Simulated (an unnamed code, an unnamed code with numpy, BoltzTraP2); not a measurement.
## Ba2TeSe (invented, alpha-NaFeO2 type): polar coupling, polarons and model mobilities

Wanted: Fröhlich constants, polaron energies and a first estimate of mobilities in Ba2TeSe (invented, alpha-NaFeO2 type). The cell was relaxed beforehand at this level; its volume lies 6.3 % under that of the starting entry.

Calculated with the unnamed code; DFT PBEsol, scalar-relativistic, plane waves, PAW.

### 1. The structure

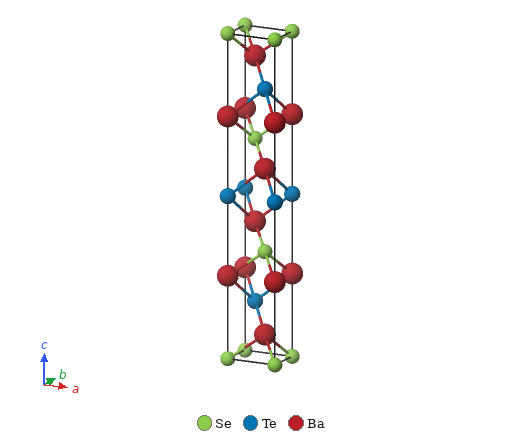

Start, viewed slightly off an axis; selenium green, tellurium blue, barium red. This picture shows the conventional cell, with its axes. Bonds to atoms that aren't drawn are left out. Some periodic images of atoms are drawn too.

### 2. Tighter thresholds

The runs that follow take small differences, which need a base closer to rest than an ordinary relaxation gives.

input.yaml

```yaml
crystal:
  lattice:
    - [2.3804877576, 1.3743750841, 7.8076959389]
    - [-2.3804877576, 1.3743750841, 7.8076959389]
    - [0.0, -2.7487506588, 7.8076958525]
  atoms:
    - { symbol: Se, position: [1.0, 0.0, 0.0] }
    - { symbol: Te, position: [0.5, 0.5, 0.5] }
    - { symbol: Ba, position: [0.2549509696, 0.2549509696, 0.2549509696] }
    - { symbol: Ba, position: [0.7450490304, 0.7450490304, 0.7450490304] }
kpoints:
  mp_grid: { grid: [9, 9, 9] }
hamiltonian:
  xc: pbesol
scf:
  occupations: { method: fixed }
output:
  forces: true
  stress: true
  eigenvalues: true
relax:
  adjacent_minimum: "off"
  f_tol: 0.001
  max_steps: 60
  cell: { stress_tol: 0.01 }
```

The run is started by

```sh
$ dft run input.yaml --threads 2 --pin off --max-ram 5120MiB --backend cpu --events-out ev --progress --plain --runs-dir out
```

Numbers of over 12 decimals in the logs are rounded to 6 here.

What it wrote:

```text
[...]
cell:  # Å, volume = 153.2659 Å³
    - [2.380488, 1.374375, 7.807696]
    - [-2.380488, 1.374375, 7.807696]
    - [0.0, -2.748751, 7.807696]
  atoms:
    - { symbol: Se, position: [1.0, 0.0, 5.551115123125783e-17] }
    - { symbol: Te, position: [0.5, 0.5, 0.5] }
    - { symbol: Ba, position: [0.2549509696, 0.2549509696, 0.254951] }
    - { symbol: Ba, position: [0.7450490304, 0.7450490304, 0.7450490304] }
[key lines of the parts left out:]
SCF converged after 5 iterations
Free energy (F): -24058.625993 eV
Fermi energy:    6.686269 eV
P = ⅓ Tr σ = -0.0017 GPa (-0.017 kbar)
```

The job ended after 9.5 s (2 threads of AMD EPYC 9R45, shared host; peak memory 0.73 GiB).

Little changed from the start: no atom moved by 0.005 Å and no cell edge by 0.1 %.

Numbers from this step:

```yaml
free_energy: -24058.6260 eV
pressure: -0.001748 GPa
energy_per_atom: -6014.6565 eV
volume_per_atom: 38.32 Å³
vbm_k: 0, 0, 0
cbm_k: 0.1111, -0.4444, -0.4444
gap_on_the_ground_state_mesh: 1.546 eV
direct_gap_on_the_ground_state_mesh: 1.861 eV
```

### 3. Curvature at the band edges

The curvature is taken from levels at small steps around each extremum, in 13 directions and at two step lengths.

input.yaml

```yaml
crystal:
  lattice:
    - [2.3804877576, 1.3743750841, 7.8076959389]
    - [-2.3804877576, 1.3743750841, 7.8076959389]
    - [0.0, -2.7487506589, 7.8076958525]
  atoms:
    - { symbol: Se, position: [1.0, 0.0, 0.0] }
    - { symbol: Te, position: [0.5, 0.5, 0.5] }
    - { symbol: Ba, position: [0.2549509696, 0.2549509696, 0.2549509696] }
    - { symbol: Ba, position: [0.7450490304, 0.7450490304, 0.7450490304] }
kpoints:
  mp_grid: { grid: [9, 9, 9] }
hamiltonian:
  xc: pbesol
scf:
  occupations: { method: gaussian, width: 0.01 }
  n_extra_bands: 10
output:
  eigenvalues: true
  eigenstates:
    kpoints:
      - [0.0, -0.5, -0.5]
      - [0.003030931, -0.503030931, -0.5]
      - [0.001749909, -0.498250091, -0.503499818]
      - [0.009941067, -0.490058933, -0.490058933]
      - [0.003380564, -0.50090582, -0.502474745]
      - [0.00090582, -0.503380564, -0.497525255]
      - [0.009172588, -0.495113796, -0.492970604]
      - [-0.004886204, -0.509172588, -0.507029396]
      [... 151 more points cut here ...]
checkpoint:
  read: start.run
  write: ck
  compress: false
  write_wavefunctions: false
  write_every: 100000
```

What it wrote:

```text
Warning: checkpoint.read: basis.xc_grid differs: saved 2, current 1 (points along each axis for each point of the dense box; where the key is left out runs that use forces, runs that use the stress, dielectric runs by a finite field, finite-displacement phonons, runs of phonons.displacement_patterns under a GGA or a meta-GGA, phonons by method: dfpt, dielectric runs by the response, runs on support functions, runs on [...]
[...]
--- Band table (eV; the first three rows and the last of 85) ---
  k-point 0: bands = [... 22 lower, 5.3582, 6.5481, 6.6863, 6.6863, 9.4821, 9.7913, 9.7913, 9.7980, ... 6 higher]
  k-point 1: bands = [... 22 lower, 5.4037, 6.2086, 6.4540, 6.5921, 9.6523, 9.7704, 10.0377, 10.0946, ... 6 higher]
  k-point 2: bands = [... 22 lower, 5.4630, 5.7611, 6.1821, 6.3949, 9.4041, 10.2048, 10.5335, 10.6606, ... 6 higher]
  k-point 84: bands = [... 22 lower, 5.5383, 5.8495, 6.2499, 6.3147, 9.4867, 9.9375, 10.4013, 10.6268, ... 6 higher]
[key lines of the parts left out:]
SCF converged after 2 iterations
Free energy (F): -24058.626000 eV
Fermi energy:    7.459489 eV
```

Wall time 9.6 s (2 threads); peak memory 0.74 GiB; 19 s of CPU time.

This step gave:

```yaml
gap: 1.515 eV
gap_on_the_ground_state_mesh: 1.547 eV
least_direct_gap_at_the_extrema: 1.830 eV
```

Principal masses from central differences at 0.008 and 0.03 1/Å; none where several bands meet, where no mass tensor could be fitted or where the gap at the point is too small for a parabola; further search points (duplicates, points on the flank of a listed extremum, points without a mass tensor) are left out. Band extrema:

```tsv
band	point	k1	k2	k3	valleys in the zone	degeneracy	E - E_VBM (eV)	direct gap there (eV)	m1 (m_e)	m2 (m_e)	m3 (m_e)	DOS mass of one valley (m_e)	conductivity mass (m_e)	non-parabolicity (1/eV)
conduction	F	0	-0.5	-0.5	3	1	1.515	1.83	0.27	0.282	1.31	0.463	0.374	-
valence	Γ	0	0	0	1	2	0	2.796	-	-	-	-	-	-
```

The refined gap is 1.515 eV, 31 meV under the value on the ground-state mesh, which misses an extremum. Spin–orbit coupling is left out, and with these heavy atoms it can move the edges and change the masses.

### 4. Deformation potentials

Levels of different cells share no zero. Differences between bands need none; single edges are taken against a deep semicore band.

This step: DFT PBEsol, scalar-relativistic, plane waves, PAW (unnamed code with numpy post-processing).

Numbers from this step:

* modulus for uniform scaling (Voigt): 35.8 GPa
* conduction volume potential: 1.521 eV, from the deepest semicore band
* valence volume potential: -0.634 eV, from the deepest semicore band
* longitudinal constants: 60.8, 60.8, 53.3 GPa, along x, y and z of the run's Cartesian frame, ions relaxed
* effective acoustic potentials: 1.6, 1.84 eV, electrons and holes, as the scattering model takes them: the volume part, with a shear part where a uniaxial potential or b and d were obtained; below cubic symmetry the r.m.s. over the strain directions that were run, each counted once
* bulk modulus: 35.8 GPa
* volume deformation potential of the gap: 2.155 eV, dE_gap/dlnV
* pressure coefficient of the gap: -60.2 meV/GPa

Central differences at +-0.005; hydro per unit volume strain; mean over a degenerate set; potential at the nuclei: smooth potential under a Gaussian of 0.2 Å, mean over atoms; neither reference gives absolute potentials. Deformation, by row:

```tsv
strain	band	point	kx (Å⁻¹)	ky (Å⁻¹)	kz (Å⁻¹)	dE/d(strain), from the electrostatic potential at the nuclei (eV)	the same from the deepest semicore band (eV)	lowest branch less the mean (eV)	highest branch less the mean (eV)
hydro	conduction	F	0.66	0.381	-0.268	-	1.521	-	-
hydro	valence	Γ	0	0	0	-	-0.634	0	0
xx	conduction	F	0.66	0.381	-0.268	-	1.418	-	-
xx	conduction	F	0	-0.762	-0.268	-	1.204	-	-
xx	valence	Γ	0	0	0	-	-1.598	-1.655	1.655
zz	conduction	F	0.66	0.381	-0.268	-	1.822	-	-
zz	valence	Γ	0	0	0	-	1.215	0	0
```

One per cent more volume, by uniform scaling, moves the gap of 1.52 eV by +22 meV.

### 5. Linear response at Γ

The response to fields and displacements at Γ gives ε∞, the Born charges and the optical modes.

This step: DFT PBEsol, scalar-relativistic, plane waves, PAW (unnamed code).

input.yaml, the sections that differ from step 3:

```yaml
scf:
  occupations: { method: fixed }
output:
  eigenvalues: true
phonons:
  method: dfpt
  dielectric: true
  rigid_motions: translations
# crystal, kpoints, hamiltonian: as in step 3
# checkpoint: removed
```

What it wrote:

```text
[...]
Crystal: 4 atoms, lattice volume = 153.266 Å³
Basis set: ecut = 420 eV, 2961 PW (Γ), exchange–correlation on 120×120×120 points (8 copies of the dense FFT grid, shifted against one another)
Bands: 32, of which v1, the nominal top of the filled ones, is band 26 counted from 1 (25 counted from 0)
Symmetry: 12 space group operations
k-points: 205 of 729 (irreducible under 2 space group operations, time reversal used)
[...]
optical modes at Γ + LO–TO along q̂ = [1.0000, 0.0000, 0.0000]:
      ω (cm⁻¹)  modes    IR ((D/Å)²/amu)
[...]
optical modes at Γ + LO–TO along q̂ = [0.0000, 1.0000, 0.0000]:
      ω (cm⁻¹)  modes    IR ((D/Å)²/amu)
[...]
optical modes at Γ + LO–TO along q̂ = [0.0000, 0.0000, 1.0000]:
      ω (cm⁻¹)  modes    IR ((D/Å)²/amu)
[...]
102.45      2             9.7730
        113.71      1             0.0457
        120.09      1             0.0000
        153.49      1             5.4844
[key lines of the parts left out:]
SCF converged after 9 iterations
Free energy (F): -24058.625993 eV
Fermi energy:    6.686270 eV
```

Wall time 8.8 min (2 threads); peak memory 4.7 GiB.

Numbers from this step:

* point group: -3m
* gap on the ground-state mesh: 1.546 eV

ε∞:

```
5.96 0.00 0.00
0.00 5.96 0.00
0.00 0.00 5.92
```

ε₀ (ions relaxed, fixed cell):

```
13.51  0.00  0.00
 0.00 13.51  0.00
 0.00  0.00 13.32
```

Born charge (rows field, columns displacement) (e), principal values of the symmetric part by kind of site:

```tsv
atom	atoms with these values	low	middle	high	mean
Se1	1	-2.69	-2.69	-2.69	-2.69
Te2	1	-2.52	-2.49	-2.49	-2.50
Ba3	2	2.59	2.59	2.60	2.59
```

In full for Te2:

```
-2.49  0.00  0.00
 0.00 -2.49  0.00
 0.00  0.00 -2.52
```

Transverse modes. Infrared lines, with heights relative to the strongest:

```tsv
position (cm⁻¹)	label	IR intensity ((D/A)^2/amu), degenerate modes summed, relative
72	Eg	0.0
89	Eu	12
101	A2u	51
102	Eu	100
116	A2u	5.7
120	A1g	0.0
```

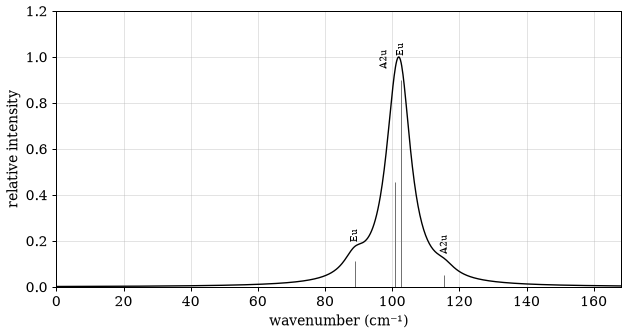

The infrared spectrum, broadened with Lorentzians of width 8 cm⁻¹; bars mark the lines.

No LO-TO term; unit eigenvectors of the mass-weighted matrix. Modes at Γ, with each element's share of the kinetic energy:

```tsv
mode	frequency (cm⁻¹)	symmetry	Se %	Te %	Ba %
1	0.0	-	16	27	57
2	0.0	-	16	27	57
3	0.0	-	16	27	57
4	72.0	Eg	0	0	100
5	72.0	Eg	0	0	100
6	88.8	Eu	18	70	12
7	88.8	Eu	18	70	12
8	100.7	A2u	14	44	42
9	102.5	Eu	65	3	31
10	102.5	Eu	65	3	31
11	115.5	A2u	70	30	1
12	120.1	A1g	0	0	100
```

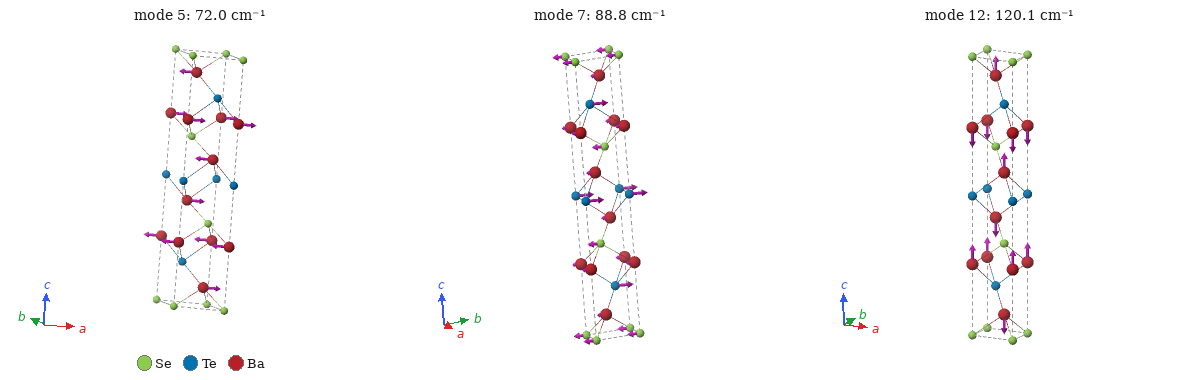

Displacement patterns of modes 5, 7 and 12 at Γ; arrows are exaggerated. Bonds to atoms that aren't drawn are left out. Some periodic images of atoms are drawn too.

The ions raise the dielectric constant from 5.94 to 13.4, as means over the axes. At Γ itself the modes leave out the LO-TO term; with it the longitudinal polar modes lie above their transverse partners.

### 6. Models fed with these numbers

The masses and dielectric data now enter closed formulas: Feynman's polaron for polar coupling, and, with the potentials and the stiffness, relaxation times for acoustic, polar and impurity scattering.

This step: DFT PBEsol, scalar-relativistic, plane waves, PAW (unnamed code with numpy post-processing).

This step gave:

* electron hydrogenic level: 28.2 meV, effective-mass donor or acceptor, conductivity mass and static constant
* electron bohr radius: 19 Å
* Fröhlich estimate of the gap shift: -73.1 meV, zero-point, weak-coupling estimate

Parabolic valleys; elastic rates added, polar scattering with in-scattering (Rode's ladder). Electrons at 300 K, model:

```tsv
n = N_ionised (cm^-3)	mobility (cm²/Vs)	|S| (uV/K)	conductivity (S/cm)	power factor (uW/cm K²)
1.00e15	65.3	1094	0.0105	0.0125
1.00e16	65.2	896	0.104	0.0838
1.00e17	64.1	699	1.03	0.503
1.00e18	60.6	507	9.71	2.5
1.00e19	56.2	316	90	8.96
1.00e20	59.6	137	954	18
```

Parabolic valleys; elastic rates added, polar scattering with in-scattering (Rode's ladder). Holes at 300 K, model:

```tsv
n = N_ionised (cm^-3)	mobility (cm²/Vs)	|S| (uV/K)	conductivity (S/cm)	power factor (uW/cm K²)
1.00e15	27.9	1119	0.00447	0.0056
1.00e16	27.9	920	0.0446	0.0378
1.00e17	27.5	723	0.441	0.231
1.00e18	26.3	530	4.22	1.18
1.00e19	24.3	339	38.9	4.49
1.00e20	25	158	401	9.98
```

Isotropic Froehlich model, one effective LO mode; binding, v, w, mass and radius near 0 K, while the mobility takes v and w at 300 K. Polarons, by row:

```tsv
carrier	Froehlich alpha	alpha hw (meV)	Feynman binding energy (meV)	v	w	model mass v²/w² (band masses)	radius (Å)	Hellwarth mobility at 300 K (cm²/Vs)
electron	1.72	32.3	33.2	3.16	2.71	1.35	39.9	47.6
hole	2.16	40.8	42.2	3.23	2.64	1.49	27.9	18.9
```

300 K, model. Mobility against carriers; values in cm²/Vs:

```tsv
carriers (cm^-3)	electron, mobility	hole, mobility
1.0e15	65.3	27.9
1.0e16	65.2	27.9
1.0e17	64.1	27.5
1.0e18	60.6	26.3
1.0e19	56.2	24.3
1.0e20	59.6	25
```

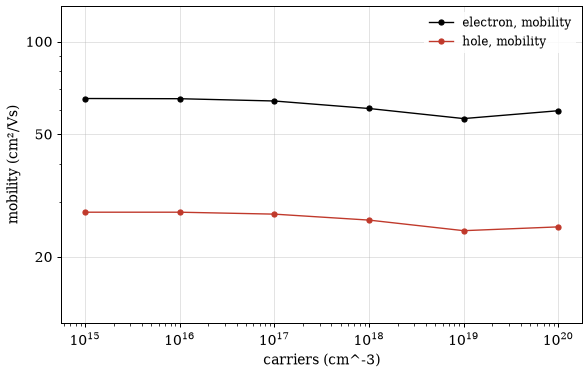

Mobility, plotted against carriers.

Models at n = N_ionised = 1e16 cm^-3; no intervalley or optical deformation scattering. Electron mobility against temperature; values in cm²/Vs:

```tsv
temperature (K)	Hellwarth polaron	acoustic	polar optical	impurity	total
100	140	61300	362	18600	334
150	82.3	33400	149	30000	145
200	63.2	21700	97.7	42500	96.2
300	47.6	11800	65.8	70100	65.2
400	40.4	7670	54	1.0e5	53.5
500	36	5490	47.5	1.3e5	46.9
700	30.7	3310	39.8	2.1e5	39.1
```

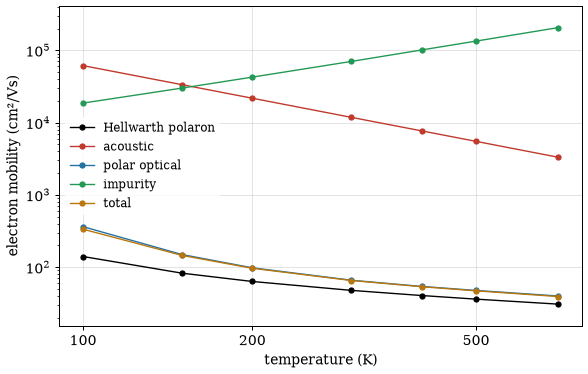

Electron mobility against temperature.

Models at n = N_ionised = 1e16 cm^-3; no intervalley or optical deformation scattering. Table of hole mobility by temperature; values in cm²/Vs:

```tsv
temperature (K)	Hellwarth polaron	acoustic	polar optical	impurity	total
100	53.7	12500	156	11800	146
150	31.9	6800	64.2	19100	62.5
200	24.7	4410	42	27200	41.3
300	18.9	2400	28.3	45200	27.9
400	16.2	1560	23.3	65100	22.8
500	14.5	1120	20.4	86700	19.9
700	12.5	674	17.1	1.3e5	16.5
```

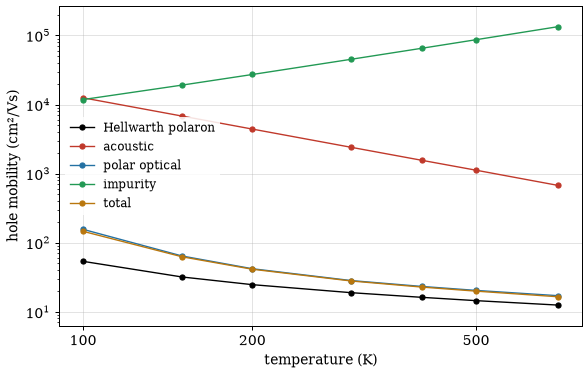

Hole mobility, plotted against temperature.

Formulas: α = (e²/4πε₀ħ)(1/ε∞ − 1/ε₀)√(m/2ħω) with the density-of-states mass of one valley; Feynman's variational v and w at temperature (Ōsaka), with Hellwarth's mobility on the conductivity mass; acoustic rate ∝ D² kT g(E)/C; Brooks–Herring impurities; elastic rates added at each energy, and the polar term solved with its in-scattering on Rode's ladder of energies E ± ħω; hydrogenic level 13.6 eV · m/ε₀² on the conductivity mass. The relaxation-time rows were computed again from the same inputs, since a first pass had left out the in-scattering and read low.

The models took:

| Quantity | Value |
| --- | --- |
| masses from | DFT PBEsol, scalar-relativistic, plane waves, PAW  |
| coupling from | DFT PBEsol, scalar-relativistic, plane waves, PAW  |
| ε∞ | 5.945  |
| ε static | 13.44  |
| LO energy | 18.84 meV, effective (Hellwarth-Biaggio B) |
| longitudinal modulus | 58.3 GPa |
| potential reference | deepest semicore band  |
| electron DOS mass | 0.463 m_e, one valley and band |
| electron conductivity mass | 0.374 m_e |
| electron valleys or bands | 3  |
| electron deformation potential | 1.6 eV (0.5 at least) |
| hole DOS mass | 0.737 m_e, one valley and band |
| hole conductivity mass | 0.692 m_e |
| hole valleys or bands | 2  |
| hole deformation potential | 1.84 eV (0.5 at least) |

### 7. Results

```json
{"electron polaron": "α = 1.72, binding 33.2 meV, Hellwarth mobility (polar modes) 47.6 cm²/Vs at 300 K", "hole polaron": "α = 2.16, binding 42.2 meV, Hellwarth mobility (polar modes) 18.9 cm²/Vs at 300 K", "electron mobility, model, 300 K, 1e17 cm⁻³": "64.1 cm²/Vs", "hole mobility, model, 300 K, 1e17 cm⁻³": "27.5 cm²/Vs", "electron hydrogenic level": "28.2 meV, effective-mass donor or acceptor, conductivity mass and static constant", "electron bohr radius": "19 Å", "Fröhlich estimate of the gap shift": "-73.1 meV, zero-point, weak-coupling estimate"}
```

**Reading.** The relaxation-time mobilities include in-scattering, computed again from the inputs after a first pass without it. Both carriers couple with intermediate strength, and form large polarons of raised mass. The continuum model cannot tell whether a carrier traps itself on a few atoms, as holes do in many halides and oxides. Two models stand side by side: the polaron model dresses the carrier and counts polar modes alone, while the relaxation-time model keeps the bare mass and adds acoustic and impurity scattering, so their mobilities need not agree. Hellwarth's formula also reads low where kT is well under the phonon energy, by about 3kT/2ħω. For electrons at 300 K and 1e16 cm⁻³ the polar optical scattering limits the model's mobility. For holes at 300 K and 1e16 cm⁻³ the polar optical scattering limits the model's mobility. The masses differ strongly by direction, which one averaged mobility hides. These are closed-form models on parabolic, isotropic bands, good for trends. They leave out intervalley, optical deformation and piezoelectric scattering, so where polar coupling is weak the mobilities can be several times too high, for holes up to ten times. Semilocal functionals usually give gaps that are too small, and light masses that are too light along with them. Spin–orbit coupling is left out, which can shift and split bands of the heavier elements. The structure was built on a prototype and is not known to exist; its stability against other structures was not tested.

[Launcher and loader lines and one remark on files are left out of these logs.]

[Logs are printed without paths, hosts, clocks, repeated set-up lines and the standing remarks that a program may print on its own settings, such as how far it seeks lower states.]

[Hosts, paths, dates, database ids (printed as entryN), source tags and the programs' standing remarks are cut or masked in the printed files.]
